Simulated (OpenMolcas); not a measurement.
# SiH3F (SMILES F[SiH3]): a chain of runs, part 2 of 3

OpenMolcas 26.06.

## Step 5: The energy along one coordinate at SC-NEVPT2(2,2)/ANO-RCC-VDZP (DKH2, pt2 variant SC-NEVPT2) (run 4)

The input, step4.input:

```
>>> COPY $CurrDir/step2.RasOrb $Project.RasOrb
>>> ForEach K in (1, 2, 3, 4, 5, 6, 7, 8, 9)
&GATEWAY
Coord = $CurrDir/point$K.xyz
Basis = ANO-RCC-VDZP
Group = NoSym
&SEWARD
&RASSCF
FileOrb = $Project.RasOrb
Spin = 1
Nactel = 2 0 0
Inactive = 12
Ras2 = 2
OrbListing = Nothing
OrbAppear = Compact
&CASPT2
SC-NEVPT2
Frozen = 6
>>> EndDo
```

Started as:

```sh
$ export MOLCAS_MEM=1860
$ pymolcas step4.input > step4.log
```

Standard output:

```text
--- Start Module: gateway ---

                                              &GATEWAY

                       available to each process: 1.9 GB of memory, 1 thread

++    Symmetry information:
      ---------------------

                    Character Table for C1

                             E
                    a        1  x, y, xy, Rz, z, xz, Ry, yz, Rx, I
--

++    Basis set information:
      ----------------------

      Basis set label: F.ANO-RCC...3S2P1D.

      Electronic valence basis set:
      ------------------
      Associated Effective Charge   9.000000 au
      Associated Actual Charge      9.000000 au
      Nuclear Model: Point charge

      Shell  nPrim  nBasis  Cartesian Spherical Contaminant
         s      14       3        X
         p       9       2        X
         d       4       1                 X

      Basis set label: SI.ANO-RCC...4S3P1D.

      Electronic valence basis set:
      ------------------
      Associated Effective Charge  14.000000 au
      Associated Actual Charge     14.000000 au
      Nuclear Model: Point charge

      Shell  nPrim  nBasis  Cartesian Spherical Contaminant
         s      17       4        X
         p      12       3        X
         d       5       1                 X

      Basis set label: H.ANO-RCC...2S1P.

      Electronic valence basis set:
      ------------------
      Associated Effective Charge   1.000000 au
      Associated Actual Charge      1.000000 au
      Nuclear Model: Point charge

      Shell  nPrim  nBasis  Cartesian Spherical Contaminant
         s       8       2        X
         p       4       1        X
--

++    Molecular structure info:
      -------------------------

                    ************************************************
                    **** Cartesian Coordinates / bohr, angstrom ****
                    ************************************************

     Center  Label                x              y              z                     x              y              z
        1      F1              -2.159681       0.273247       1.453502             -1.142854       0.144596       0.769160
        2      SI2              0.081825      -0.036472      -0.058015              0.043300      -0.019300      -0.030700
        3      H3              -0.695041      -0.363961      -2.728198             -0.367800      -0.192600      -1.443700
        4      H4               1.452444      -2.301497       0.853400              0.768600      -1.217900       0.451600
        5      H5               1.663904       2.255199       0.233192              0.880500       1.193400       0.123400

                    ***************************************
                    *    InterNuclear Distances / bohr    *
                    ***************************************

               1 F1            2 SI2           3 H3            4 H4            5 H5
    1 F1       0.000000
    2 SI2      2.721205        0.000000
    3 H3       4.476362        2.800116        0.000000
    4 H4       4.476257        2.799931        4.603649        0.000000
    5 H5       4.476281        2.799916        4.603743        4.603570        0.000000

                    *******************************************
                    *    InterNuclear Distances / angstrom    *
                    *******************************************

               1 F1            2 SI2           3 H3            4 H4            5 H5
    1 F1       0.000000
    2 SI2      1.440000        0.000000
    3 H3       2.368789        1.481757        0.000000
    4 H4       2.368733        1.481660        2.436146        0.000000
    5 H5       2.368746        1.481652        2.436196        2.436104        0.000000

                    **************************************
                    *    Valence Bond Angles / degree    *
                    **************************************
                          Atom centers                 Phi
                      1 F1       2 SI2      3 H3       108.33
                      1 F1       2 SI2      4 H4       108.33
                      1 F1       2 SI2      5 H5       108.33
                      3 H3       2 SI2      4 H4       110.59
                      3 H3       2 SI2      5 H5       110.59
                      4 H4       2 SI2      5 H5       110.59
--

            Nuclear Potential Energy             67.98650494 au

--- Stop Module: gateway /rc=_RC_ALL_IS_WELL_ ---

--- Start Module: seward ---

                                              &SEWARD

                       available to each process: 1.9 GB of memory, 1 thread

               SEWARD will generate:
                  Multipole Moment integrals up to order  2
                  Kinetic Energy integrals
                  Nuclear Attraction integrals (point charge)
                  One-Electron Hamiltonian integrals
                  Velocity integrals
                  Relativistic Douglas-Kroll-Hess integrals:
                    - Parametrization         : EXP
                    - DKH order of Hamiltonian: 2
                    - DKH order of Properties : 0
                         - multipole moment operators
                         - electric potential operators
                         - contact operators
                  Orbital angular momentum around ( -0.7260   0.0752   0.4867 )
                  Velocity quadrupole around ( -0.7260   0.0752   0.4867 )
                  Atomic mean-field integrals
                  Two-Electron Repulsion integrals

                   Integrals are discarded if absolute value <: 1.00E-14
                   Integral cutoff threshold is set to       <: 1.00E-16

[... 99 lines left out ...]
                                         RASSCF iterations: Energy and convergence statistics
[... 22 lines left out ...]
      conf/sym  11     Coeff  Weight
[... 24 lines left out ...]
      Final state energy(ies):
[... 86 lines left out ...]
      Spin density orbitals for root   1 are written to the SPDORB.1 file
[... 93 lines left out ...]
      Reference energy:        -390.8923503775
[... 16 lines left out ...]
      Total energy:            -391.1661724391
[... 267 lines left out ...]
      Convergence after 11 iterations
[... 16 lines left out ...]
      Natural orbitals and occupation numbers for root  1
[... 23 lines left out ...]
::    RASSCF root number  1 Total energy:   -390.92271231
[... 95 lines left out ...]
 ###    WARNING: User changed nr of frozen orbitals.                         ###
[... 84 lines left out ...]
      Total energy:            -391.2000500148
[... 15 lines left out ...]
      Reference weight:           0.92410
[... 273 lines left out ...]
      Note: transformation to natural orbitals
[... 12 lines left out ...]
      *                                                    Final results                                                     *
[... 20 lines left out ...]
      Von Neumann Entropy (Root   1) =  0.08374
[... 140 lines left out ...]
      Imaginary shift                            0.00
[... 40 lines left out ...]
      Reference weight:           0.92066
[... 27 lines left out ...]
::    SC-NEVPT2 Root  1     Total energy:   -391.19610353
[... 262 lines left out ...]
      printout of CI-coefficients larger than  0.05 for root  1
[... 12 lines left out ...]
++    Final optimization conditions:
[... 46 lines left out ...]
      Dipole Moment (debye):
[... 129 lines left out ...]
 Compute H0 matrices for state    1
[... 29 lines left out ...]
  FINAL SC-NEVPT2 RESULT:
[... 193 lines left out ...]
      Nuclear repulsion energy =   48.96964728
[... 90 lines left out ...]
      energy=    -390.830263
[... 15 lines left out ...]
      RASSCF energy for state  1                   -390.83026338
[... 94 lines left out ...]
      Natural orbitals for root   1 are written to the RASORB.1 file
[... 92 lines left out ...]
  FINAL PC-NEVPT2 RESULT:
[... 15 lines left out ...]
      Reference energy:        -390.8302633765
[... 260 lines left out ...]
                                         RASSCF iterations: Energy and convergence statistics
[... 22 lines left out ...]
      conf/sym  11     Coeff  Weight
[... 24 lines left out ...]
      Final state energy(ies):
[... 85 lines left out ...]
      Spin density orbitals for root   1 are written to the SPDORB.1 file
[... 93 lines left out ...]
      Reference energy:        -390.7798450437
[... 16 lines left out ...]
      Total energy:            -391.0465206339
[... 267 lines left out ...]
      Convergence after 17 iterations
[... 16 lines left out ...]
      Natural orbitals and occupation numbers for root  1
[... 23 lines left out ...]
::    RASSCF root number  1 Total energy:   -390.74859354
[... 94 lines left out ...]
 ###    WARNING: User changed nr of frozen orbitals.                         ###
[... 84 lines left out ...]
      Total energy:            -390.9955718296
[... 15 lines left out ...]
      Reference weight:           0.92445
[... 273 lines left out ...]
      Note: transformation to natural orbitals
[... 12 lines left out ...]
      *                                                    Final results                                                     *
[... 20 lines left out ...]
      Von Neumann Entropy (Root   1) =  0.96702
[... 139 lines left out ...]
      Imaginary shift                            0.00
[... 40 lines left out ...]
      Reference weight:           0.92765
[... 27 lines left out ...]
::    SC-NEVPT2 Root  1     Total energy:   -390.97428034
[... 262 lines left out ...]
      printout of CI-coefficients larger than  0.05 for root  1
[... 12 lines left out ...]
++    Final optimization conditions:
[... 46 lines left out ...]
      Dipole Moment (debye):
[... 11 lines left out ...]
      LoProp population analysis for root number:  1
      -----------------------------------------------

++    LoProp analysis:
      ----------------

++    Static properties:
      ------------------

      LoProp Charges per center

                   F1       SI2      H3       H4       H5
      Nuclear      9.0000  14.0000   1.0000   1.0000   1.0000
      Electronic  -9.0013 -13.6715  -1.1091  -1.1091  -1.1091

      Total       -0.0013   0.3285  -0.1091  -0.1091  -0.1091
--

      Natural Bond Order analysis for root number:  1

++    Natural Bond Order analysis
      ---------------------------
      Based on LoProp computed density
      -------------------------------------------------------------------------------------
      Atom A       Atom B       Bond Order
      -------------------------------------------------------------------------------------
      NBO located      1.000 non-bonded electrons on atom F1
      NBO located      1.000 non-bonded electrons on atom F1
      NBO located      1.011 non-bonded electrons on atom F1
      NBO located      1.003 non-bonded electrons on atom SI2
      NBO located      0.999 non-bonded electrons on atom SI2
      NBO located      1.000 non-bonded electrons on atom SI2
      NBO located      1.000 non-bonded electrons on atom SI2
      NBO located      1.000 non-bonded electrons on atom SI2
      The remaining    6.197 electrons are to be considered as diffuse
--

--

      Average orbitals are written to the RASORB file
      Natural orbitals for root   1 are written to the RASORB.1 file
      Spin density orbitals for root   1 are written to the SPDORB.1 file

--- Stop Module: rasscf /rc=_RC_ALL_IS_WELL_ ---
--- Module rasscf spent 1 second ---

--- Start Module: caspt2 ---

                                              &CASPT2

                       available to each process: 1.9 GB of memory, 1 thread

 ###############################################################################
 ###    WARNING: User changed nr of frozen orbitals.                         ###
 ###############################################################################

++    Wave function specifications:
      -----------------------------

      Number of closed shell electrons          12
      Number of electrons in active shells       2
      Max number of holes in RAS1 space          0
      Max number of electrons in RAS3 space      0
      Number of inactive orbitals                6
      Number of active orbitals                  2
      Number of secondary orbitals              33
      Spin quantum number                      0.0
      State symmetry                             1
      Number of CSFs                             3
      Number of CASSCF root(s) available         1
      NEVPT2 state passed to geometry opt.       1
      A file JOBMIX will be created
      This is a CASSCF or RASSCF reference function
--

++    Orbital specifications:
      -----------------------

      Symmetry species                           1
                                                 a
      Frozen orbitals                            6
      Inactive orbitals                          6
      Active orbitals                            2
      Secondary orbitals                        33
      Deleted orbitals                           0
      Number of basis functions                 47
--

++    NEVPT2 specifications:
      ----------------------

      Type of calculation                        SS-NEVPT2
      Internal contraction for energies          partially and strongly contracted
                                                 (PC-NEVPT2 and SC-NEVPT2)
      Denominator threshold for SC-NEVPT2        1.00E-09
      Fock operator                              state-specific
      0th-order Hamiltonian                      DYALL
      IPEA shift                                 0.00
      Real shift                                 0.00
      Imaginary shift                            0.00
      The input orbitals will be transformed to quasi-canonical
--

--------------------------------------------------------------------------------
 Estimated memory requirements:
  POLY3 :                   250070
  RHS:                      266829
  SIGMA :                   276928
  PRPCTL:                        0
 Available workspace:    232489896

++ NEVPT2 computation for group   1

********************************************************************************
 Multi-State initialization phase begins for group   1
--------------------------------------------------------------------------------
********************************************************************************
 Compute H0 matrices for state    1
--------------------------------------------------------------------------------
--------------------------------------------------------------------------------
 H0 matrices have been computed.

********************************************************************************
  NEVPT2 EQUATION SOLUTION
--------------------------------------------------------------------------------

  Total nr of NEVPT2 parameters:
   Before reduction:       39330
   After  reduction:       36597

 Variance of |WF0>:       0.9357942073
-----------------------------------------------------------------------------------------------------------------------------

  FINAL PC-NEVPT2 RESULT:

      Reference energy:        -390.7348640325
      E2 (Non-variational):      -0.2350604557
      E2 (Variational):          -0.2350604557
      Total energy:            -390.9699244883
      Residual norm:              0.0000000000
      Reference weight:           0.92821

      Contributions to the PC-NEVPT2 correlation energy
      Active & Virtual Only:         -0.0000123610
      One Inactive Excited:          -0.0600309392
      Two Inactive Excited:          -0.1750171554

  FINAL SC-NEVPT2 RESULT:

      Reference energy:        -390.7348640325
      E2 (Non-variational):      -0.2350492761
      E2 (Variational):          -0.2350492761
      Total energy:            -390.9699133086
      Residual norm:              0.0000000000
      Reference weight:           0.92823

      Contributions to the SC-NEVPT2 correlation energy
      Active & Virtual only:         -0.0000123710
      One Inactive Excited:          -0.0600198128
      Two Inactive Excited:          -0.1750170923

   (Skip denominator check etc. with SC-NEVPT2 wavefunction)

   (Skipping property calculation,
    use PROP keyword to activate)
--

  Total SC-NEVPT2 energies:
::    SC-NEVPT2 Root  1     Total energy:   -390.96991331

  A NEW JOBIPH FILE NAMED 'JOBMIX' IS PREPARED.
********************************************************************************
--- Stop Module: caspt2 /rc=_RC_ALL_IS_WELL_ ---

>>> END FOREACH

.##################.
.# Happy landing! #.
.##################.

    Timing: Wall=54.77 User=47.43 System=7.17
```

Run time: 56 s. Hardware: 1 thread of Intel Xeon Platinum 8259CL at 2.50GHz (Skylake/Cascade Lake), shared host; peak memory 0.39 GiB.

The scan, from its lowest point:

```tsv
Si2–F1 (Å)	energy (kJ/mol)
1.440	88.6
1.600	0.0
1.760	10.0
2.000	95.3
2.320	238.5
2.720	402.8
3.200	537.1
3.840	592.4
4.800	603.9
```

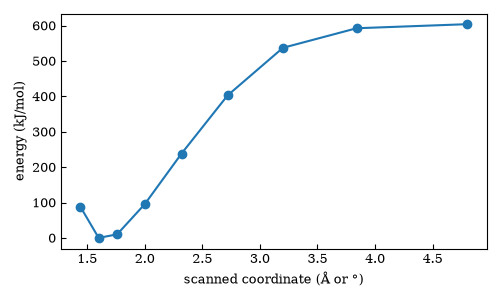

Energy along the scan.

(Continued in part 3 of 3.)
